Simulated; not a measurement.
# S on Mo(100): the work function

The potential energy of an electron, averaged over planes parallel to the surface, for a clean slab of Mo(100) and one with S on its upper face (PBE-D3(BJ)). Zero is each slab's Fermi level.

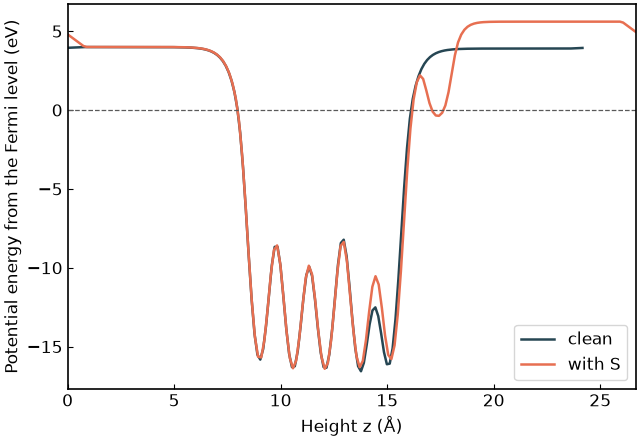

There is one S atom to 19.8 Å² of surface. S raises the work function of the covered face from 3.90 to 5.61 eV; the bare lower face of the same slab stays at 4.00 eV. A rise means that the layer carries a dipole with its negative end outwards, of 0.19 e Å for each adsorbate. The slopes at the cell's edges are the counter-step of the dipole correction.

Values given without a source come from calculations.

Run times and hardware (PBE-D3(BJ), cutoff 420 eV), all on 4 threads of Arm Neoverse V1, shared host:

| run | formula | atoms | k-mesh | wall time |
| --- | --- | --- | --- | --- |
| relaxation of atoms | Mo | 5 | 10×10×1 | 30 s |
| relaxation of atoms and DOS | Mo10S | 22 | 5×5×1 | 6.9 min |
